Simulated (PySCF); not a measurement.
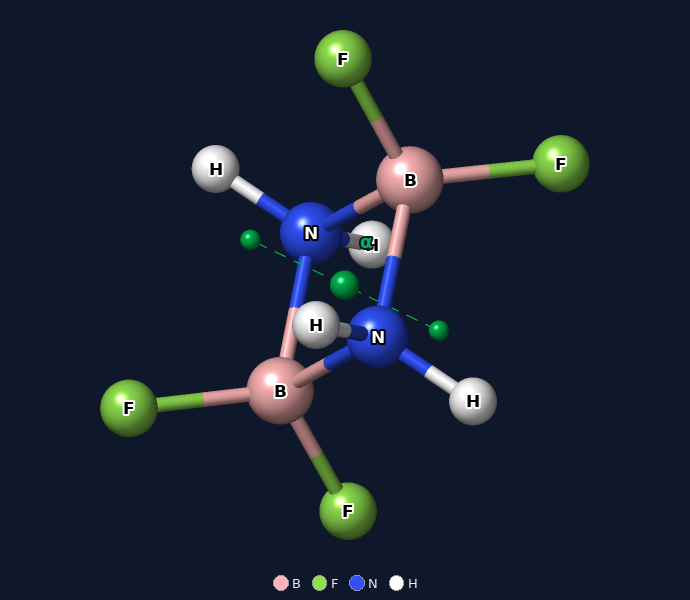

The small points mark where nucleus-independent chemical shifts (NICS) were computed: at the centre of each lettered ring and 1 Å above and below it. The geometry was computed by an optimisation with PBE0-D3(BJ)/def2-SVP. No frequency run is at hand to confirm it as a minimum. Method: GIAO B3LYP/pcSseg-1 NMR shielding, non-relativistic, gas phase (PySCF 2.14.0).

Give NICS(0), NICS(1) and the out-of-plane component NICS(1)zz for each ring (means of the two sides).

```tsv
ring	members	NICS(0)	NICS(1)	NICS(1)zz
α	B2N2	−5.3	−2.0	0.7
```

Values in ppm.

Run time: the B3LYP/pcSseg-1 NMR shielding run behind this (12 atoms in its input) took 37 s on one thread of Intel Xeon at 2.5 GHz, with a peak memory of 0.88 GiB. The host was shared, so the time is rough.
